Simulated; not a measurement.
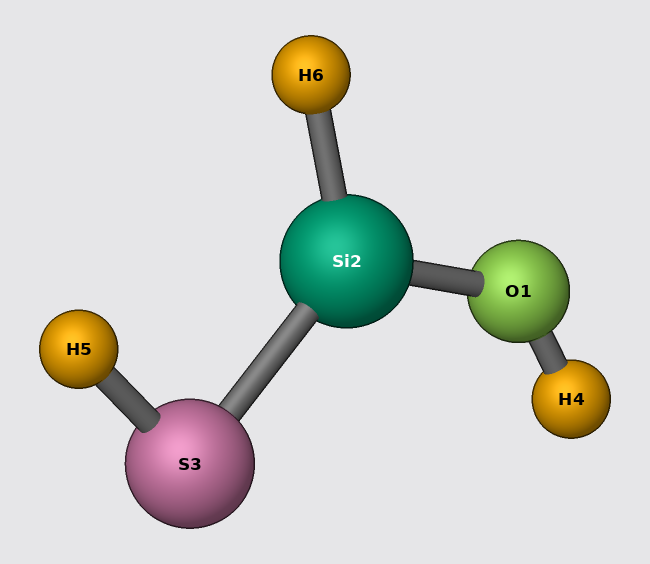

The questions are on Mulliken charges. State: charge +1, singlet. Computed geometry: PBE0-D4/def2-TZVP optimisation. No frequency run is at hand to confirm it as a minimum. Level of theory: RKS PBE0-D4/def2-TZVP.

Give the Mulliken charges atom by atom.

| atom | value (e) |
| --- | --- |
| O1 | −0.39 |
| Si2 | 0.62 |
| S3 | −0.01 |
| H4 | 0.39 |
| H5 | 0.24 |
| H6 | 0.14 |

Mulliken values depend strongly on the basis set and can even reverse the polarity of a bond.

Timing: the PBE0-D4/def2-TZVP run behind this (6 atoms in its input) needed 14 s of wall time on 2 threads of Arm Neoverse V1. The host was shared, and the program was a development build.
